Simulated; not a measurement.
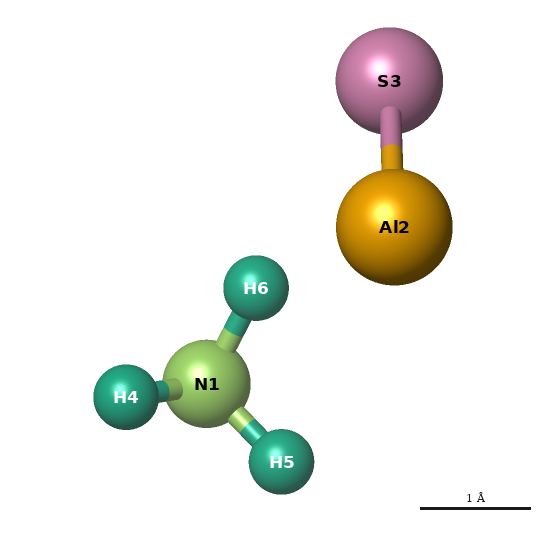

The atoms are numbered. Charge −1, singlet. The geometry was computed by an optimisation with PBE0-D4/def2-TZVPD. No frequency run is at hand to confirm it as a minimum.

What are the angles H4–N1–H5, H4–N1–H6, H5–N1–H6?

| angle | degrees |
| --- | --- |
| H4–N1–H5 | 105.1 |
| H4–N1–H6 | 104.3 |
| H5–N1–H6 | 104.3 |

The PBE0-D4/def2-TZVPD run behind this (6 atoms in its input) took 20 s on 2 threads of Arm Neoverse V2. The host was shared with other jobs. The program was a development build.
